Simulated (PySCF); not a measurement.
**Geometry relaxation of C₂H₂AgO₂ (charge +1)**

System: C₂H₂AgO₂, charge +1.
Method: PBE0-D3(BJ)/def2-SVP geometry optimisation, gas phase (PySCF 2.14.0).

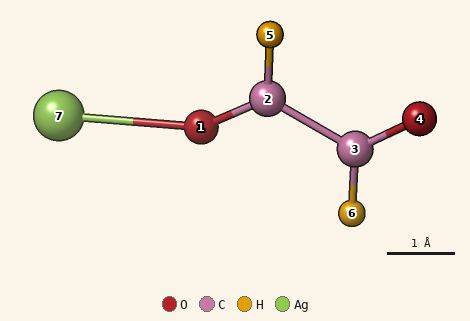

**Figure 1.** The starting structure (ball-and-stick view, seen at a tilt; atoms are numbered from 1 in the order of the input). Sticks mark near contacts.

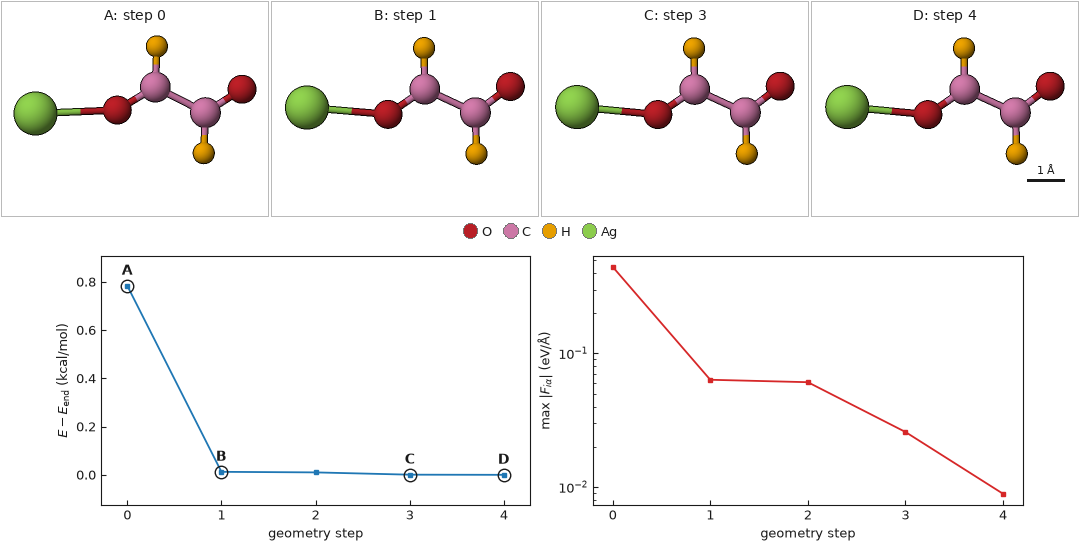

**Figure 2.** Frames of the relaxation (ball-and-stick view, seen on its broad side) above the curves, on which the letters mark them (steps are counted from 0).

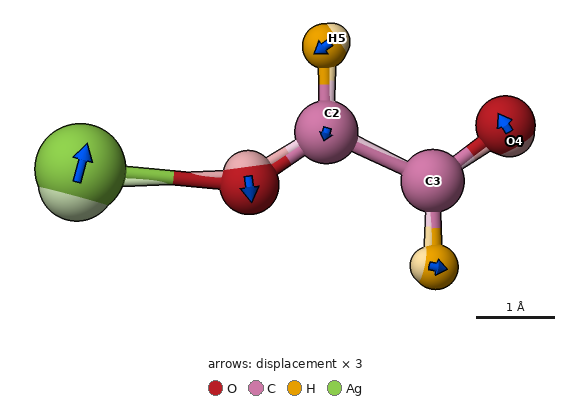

**Figure 3.** Start (faint) and end (solid) with the displacements as blue arrows, magnified 3 times (ball-and-stick view, seen on its broad side). The two geometries are laid on each other by the best rigid fit. The largest move after the best rigid fit is that of Ag7, 0.18 Å. Largest moves by element: Ag 0.18 Å, O 0.12 Å, H 0.09 Å, C 0.06 Å. Among the contacts that change: O1–Ag7 2.234 → 2.211 Å, C2–C3 1.531 → 1.520 Å, C2–H5 1.104 → 1.112 Å, C3–O4 1.189 → 1.195 Å. Among the angles that change: C2–O1–Ag7 151.4° → 140.5°, C2–C3–O4 120.8° → 118.3°, C2–C3–H6 114.1° → 116.3°. Over 4 geometry steps the energy falls by 0.78 kcal/mol. Largest force component: 0.44 eV/Å at the start, 0.0089 eV/Å at the end. (Atoms are counted from 1 in the order of the input.)

These pictures come from the run below.

### Input file
```
{"job": {"xc": "PBE0", "basis": "def2-SVP", "d3": "d3bj", "grid": 1, "kind": "geom"}, "charge": 1, "multiplicity": 1}
O      0.768089    -1.249683    -0.941656
C      0.499890    -0.535760     0.002239
C     -0.558661     0.567510    -0.085399
O     -0.820594     1.236354     0.862135
H      0.987956    -0.623963     0.988035
H     -1.028260     0.662748    -1.076371
Ag     1.917807    -2.924699    -1.870072
```

The first line tells a small driver script what to run in PySCF; the rest is the geometry in Å.

Run as:
```bash
OMP_NUM_THREADS=1 python <driver script> task.json out
```

### Output
```
step   0  E = -374.09541550  max force = 0.008624
step   1  E = -374.09664474  max force = 0.001234
step   2  E = -374.09664848  max force = 0.001182
step   3  E = -374.09666351  max force = 0.000502
step   4  E = -374.09666455  max force = 0.000172
optimisation converged
```

### Trajectory as extended XYZ (Å, eV, eV/Å), 5 frames, from step=0 to step=4
```
7
Properties=species:S:1:pos:R:3:forces:R:3 step=0 energy=-10179.65476
O     0.7681   -1.2497   -0.9417   -0.0868  -0.0369  -0.3191
C     0.4999   -0.5358    0.0022   -0.1359   0.2845   0.3227
C    -0.5587    0.5675   -0.0854    0.2417  -0.4383  -0.3915
O    -0.8206    1.2364    0.8621    0.0938   0.0952   0.4435
H     0.9880   -0.6240    0.9880    0.1860  -0.0964   0.2567
H    -1.0283    0.6627   -1.0764   -0.2548   0.0945  -0.4237
Ag    1.9178   -2.9247   -1.8701   -0.0440   0.0975   0.1115
7
Properties=species:S:1:pos:R:3:forces:R:3 step=1 energy=-10179.68821
O     0.7204   -1.2280   -1.0194    0.0213  -0.0450  -0.0324
C     0.4782   -0.5363   -0.0474    0.0004   0.0147   0.0397
C    -0.5675    0.5651   -0.1126   -0.0290   0.0504   0.0414
O    -0.7845    1.2089    0.8715    0.0353  -0.0553  -0.0634
H     0.9874   -0.6568    0.9350   -0.0192   0.0051  -0.0308
H    -1.0750    0.7002   -1.0961    0.0112  -0.0022   0.0274
Ag    2.0071   -2.9210   -1.6526   -0.0199   0.0323   0.0182
7
Properties=species:S:1:pos:R:3:forces:R:3 step=2 energy=-10179.68831
O     0.7185   -1.2338   -1.0255   -0.0378   0.0109  -0.0476
C     0.4722   -0.5380   -0.0573    0.0608  -0.0445   0.0245
C    -0.5687    0.5676   -0.1129    0.0376  -0.0404  -0.0063
O    -0.7664    1.2025    0.8801   -0.0306   0.0327  -0.0112
H     0.9818   -0.6578    0.9237   -0.0134   0.0141   0.0138
H    -1.0845    0.7129   -1.0896   -0.0096   0.0138   0.0169
Ag    2.0133   -2.9212   -1.6402   -0.0071   0.0135   0.0100
7
Properties=species:S:1:pos:R:3:forces:R:3 step=3 energy=-10179.68872
O     0.7151   -1.2332   -1.0249   -0.0145   0.0029  -0.0133
C     0.4742   -0.5401   -0.0533    0.0104  -0.0017  -0.0005
C    -0.5658    0.5662   -0.1116    0.0059  -0.0110  -0.0188
O    -0.7679    1.2082    0.8756   -0.0017   0.0160   0.0258
H     0.9839   -0.6599    0.9273    0.0048  -0.0062   0.0114
H    -1.0805    0.7078   -1.0889   -0.0066  -0.0002  -0.0086
Ag    2.0071   -2.9168   -1.6458    0.0018   0.0002   0.0041
7
Properties=species:S:1:pos:R:3:forces:R:3 step=4 energy=-10179.68875
O     0.7124   -1.2331   -1.0263   -0.0045  -0.0004  -0.0061
C     0.4744   -0.5408   -0.0534   -0.0033   0.0020  -0.0083
C    -0.5646    0.5668   -0.1110    0.0062  -0.0030   0.0070
O    -0.7641    1.2094    0.8766   -0.0028   0.0089   0.0063
H     0.9846   -0.6626    0.9270    0.0012  -0.0032  -0.0003
H    -1.0813    0.7084   -1.0876    0.0000  -0.0015  -0.0007
Ag    2.0047   -2.9159   -1.6469    0.0031  -0.0028   0.0022
```

### Key numbers

- outcome: converged
- total energy: −374.096665 hartree
- point group: Cs
- hardware: 1 CPU thread, shared host
- wall time: 17 s
- peak memory: 0.41 GiB

Hardware used: one thread of Arm Neoverse V1. The machine was shared with other jobs.
